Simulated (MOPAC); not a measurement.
**Single-point calculation, with input and output: C$_{3}$H$_{5}$FSi**

The run: single-point calculation of C$_{3}$H$_{5}$FSi. Method and program: MNDOD, closed shell, COSMO solvent (MOPAC 23.2.5).

The run did not end well. The geometry comes from this level: GFN2-xTB.

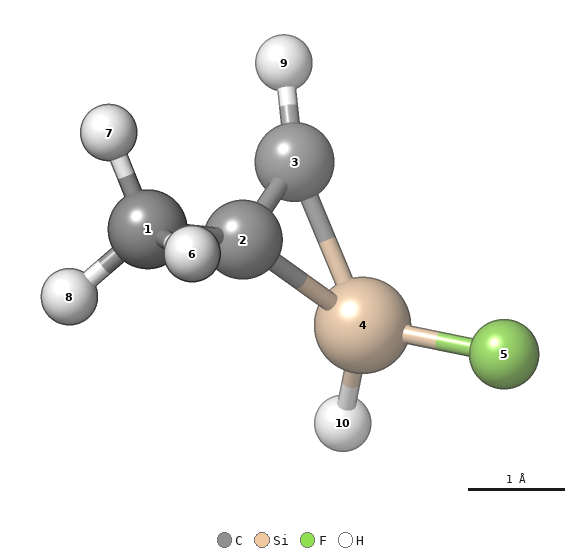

Fig. 1: The structure (ball-and-stick view, seen at a tilt; atoms are numbered from 1 in the order of the input). Bond lengths as drawn: C–C 1.35 to 1.48 Å, C–H 1.08 to 1.09 Å, C–Si 1.85 to 1.86 Å, F–Si 1.62 Å and H–Si 1.44 Å.

Input file (input.mop)
```
MNDOD 1SCF RSOLV=2.0 SINGLET PL EPS=1.5 ITRY=1 AUX(PRECISION=6) THREADS=1
C3H5FSi

C     0.000000  0    0.000000  0    0.000000  0   0   0   0
C     1.479225  1    0.000000  0    0.000000  0   1   0   0
C     1.349425  1  137.417110  1    0.000000  0   2   1   0
Si    1.848456  1   68.932890  1  179.315260  1   3   2   1
F     1.617287  1  120.057850  1 -103.018670  1   4   3   2
H     1.089745  1  110.003380  1 -120.588770  1   1   2   3
H     1.089851  1  109.076920  1 -121.931800  1   1   6   2
H     1.089903  1  107.630730  1 -118.216200  1   1   6   7
H     1.076158  1  135.626690  1    0.007380  1   3   2   1
H     1.437120  1  104.414810  1  155.735120  1   4   5   3
```

Run on 1 thread of Arm Neoverse N1, 98 GiB of memory available, shared host.

Run as:
```bash
mopac input.mop
```

Log
```
MOPAC v23.2.5
MNDOD CALCULATION RESULTS

 *  MNDOD      - The MNDOD Hamiltonian to be used
 *  SINGLET    - SPIN STATE DEFINED AS A SINGLET
 *  EPS=1.5    - USE COSMO IMPLICIT SOLVATION MODEL
 *  RSOLV=  2.000
 *  1SCF       - DO 1 SCF AND THEN STOP
 *  THREADS=1  - MULTI-THREADING NOT USED
 *  ITRY=      - DO A MAXIMUM OF     1 ITERATIONS FOR SCF
 *  AUX        - OUTPUT AUXILIARY INFORMATION
 *  PL         - MONITOR CONVERGENCE IN DENSITY MATRIX
MNDOD 1SCF RSOLV=2.0 SINGLET PL EPS=1.5 ITRY=1 AUX(PRECISION=6) THREADS=1
 C3H5FSi

  ATOM    CHEMICAL      BOND LENGTH      BOND ANGLE     TWIST ANGLE
 NUMBER    SYMBOL       (ANGSTROMS)      (DEGREES)       (DEGREES)
   (I)                     NA:I           NB:NA:I       NC:NB:NA:I       NA    NB    NC
     1       C          0.00000000       0.0000000       0.0000000        0     0     0
     2       C          1.47922500  *    0.0000000       0.0000000        1     0     0
     3       C          1.34942500  *  137.4171100  *    0.0000000        2     1     0
     4      Si          1.84845600  *   68.9328900  *  179.3152600  *     3     2     1
     5       F          1.61728700  *  120.0578500  * -103.0186700  *     4     3     2
     6       H          1.08974500  *  110.0033800  * -120.5887700  *     1     2     3
     7       H          1.08985100  *  109.0769200  * -121.9318000  *     1     6     2
     8       H          1.08990300  *  107.6307300  * -118.2162000  *     1     6     7
     9       H          1.07615800  *  135.6266900  *    0.0073800  *     3     2     1
    10       H          1.43712000  *  104.4148100  *  155.7351200  *     4     5     3

          CARTESIAN COORDINATES

    NO.       ATOM           X           Y           Z

     1         C          0.0000      0.0000      0.0000
     2         C          1.4792      0.0000      0.0000
     3         C          2.4728      0.9131      0.0000
     4        Si          3.1507     -0.8065      0.0206
     5         F          3.7300     -1.4324      1.3947
     6         H         -0.3728     -0.5211      0.8815
     7         H         -0.3901      1.0177     -0.0037
     8         H         -0.3729     -0.5277     -0.8777
     9         H          2.5299      1.9877      0.0001
    10         H          3.8166     -1.5444     -1.0174

           Empirical Formula: C3 H5 Si F  =    10 atoms

      MOLECULAR POINT GROUP   :   C1

 SINGLET STATE CALCULATION

      RHF CALCULATION, NO. OF DOUBLY OCCUPIED LEVELS = 14

          """""""""""""UNABLE TO ACHIEVE SELF-CONSISTENCE

          DELTAE=   0.0000E+00     DELTAP=   0.1000E+01

 -------------------------------------------------------------------------------
 MNDOD 1SCF RSOLV=2.0 SINGLET PL EPS=1.5 ITRY=1 AUX(PRECISION=6) THREADS=1
 C3H5FSi

     A FAILURE HAS OCCURRED, TREAT RESULTS WITH CAUTION!!
      ++++----**** FAILED TO ACHIEVE SCF. ****----++++

                              MNDOD CALCULATION

 FOR SOME REASON THE SCF CALCULATION FAILED.

 THE RESULTS WOULD BE MEANINGLESS, SO WILL NOT BE PRINTED.
 TRY TO FIND THE REASON FOR THE FAILURE BY USING 'PL'.

 CHECK YOUR GEOMETRY AND ALSO TRY USING SHIFT OR PULAY.

 CLOSED-SHELL ORGANIC MOLECULES SHOULD HAVE GOOD SCF CONVERGENCE,
 CHECK THEIR TOTAL CHARGE WITH THE 'LEWIS' KEYWORD,
 AND CHECK THEIR PROTONATION WITH THE 'ADD-H' KEYWORD.

  ATOM    CHEMICAL      BOND LENGTH      BOND ANGLE     TWIST ANGLE
 NUMBER    SYMBOL       (ANGSTROMS)      (DEGREES)       (DEGREES)
   (I)                     NA:I           NB:NA:I       NC:NB:NA:I       NA    NB    NC
     1       C          0.00000000       0.0000000       0.0000000        0     0     0
     2       C          1.47922500  *    0.0000000       0.0000000        1     0     0
     3       C          1.34942500  *  137.4171100  *    0.0000000        2     1     0
     4      Si          1.84845600  *   68.9328900  *  179.3152600  *     3     2     1
     5       F          1.61728700  *  120.0578500  * -103.0186700  *     4     3     2
     6       H          1.08974500  *  110.0033800  * -120.5887700  *     1     2     3
     7       H          1.08985100  *  109.0769200  * -121.9318000  *     1     6     2
     8       H          1.08990300  *  107.6307300  * -118.2162000  *     1     6     7
     9       H          1.07615800  *  135.6266900  *    0.0073800  *     3     2     1
    10       H          1.43712000  *  104.4148100  *  155.7351200  *     4     5     3

          THE SCF CALCULATION FAILED.

          UNABLE TO ACHIEVE SELF-CONSISTENCE

 *                                                                            *
 *     Error and normal termination messages reported in this calculation     *
 *                                                                            *
 * THE SCF CALCULATION FAILED.                                                *
 * UNABLE TO ACHIEVE SELF-CONSISTENCE                                         *
 * JOB ENDED NORMALLY                                                         *
 *                                                                            *

 TOTAL JOB TIME:             0.02 SECONDS

 == MOPAC DONE ==
```

What the run reported

| quantity | value |
| --- | --- |
| outcome | not converged |
| basis functions | 30 |
| peak memory | 0.12 GiB |

What went wrong

Some settings of this run were drawn to be unusual or wrong. The run did not converge. Its last values are not results. Notes on the run: THE SCF CALCULATION FAILED; UNABLE TO ACHIEVE SELF-CONSISTENCE; A FAILURE HAS OCCURRED, TREAT RESULTS WITH CAUTION!!.
